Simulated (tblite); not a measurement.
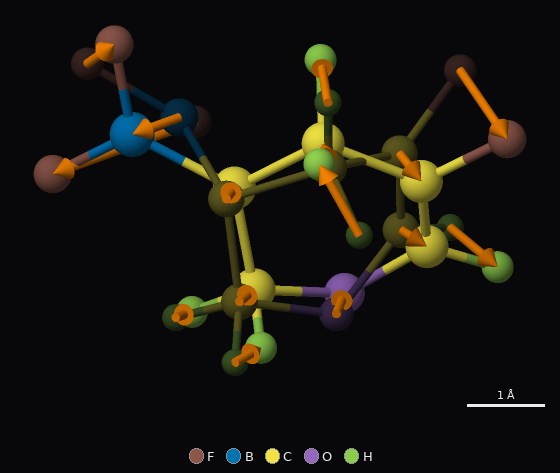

A relaxation of C$_{5}$H$_{5}$BF$_{3}$O (multiplicity 2). The starting structure is drawn faded, the final one solid; orange arrows show the displacements, at their true length. The two geometries are superimposed by the best rigid fit.

A ball-and-stick model, seen at a tilt.

The calculation used GFN2-xTB geometry optimisation, gas phase in tblite 0.8.0. 

> Which element moves most?

Fluorine: up to 2.30 Å, against 1.20 Å for hydrogen.

> Describe the change and its energy.

Over 128 geometry steps the energy falls by 41.9 kcal/mol. An F atom moves most after the best rigid fit: 2.30 Å. By element the largest moves are F 2.30 Å, H 1.20 Å, B 0.75 Å, O 0.70 Å, C 0.56 Å. Some distances before and after: B–F 1.458 → 1.329 Å, B–C 1.577 → 1.515 Å, C–O 1.404 → 1.352 Å, C–C 1.520 → 1.493 Å. Bond angles that change, for instance: B–C–C 111.2° → 122.6°, B–C–C 112.6° → 122.7°, C–C–C 115.5° → 123.9°. Cost: 0.69 s on 1 thread of Arm Neoverse V2 (shared host).
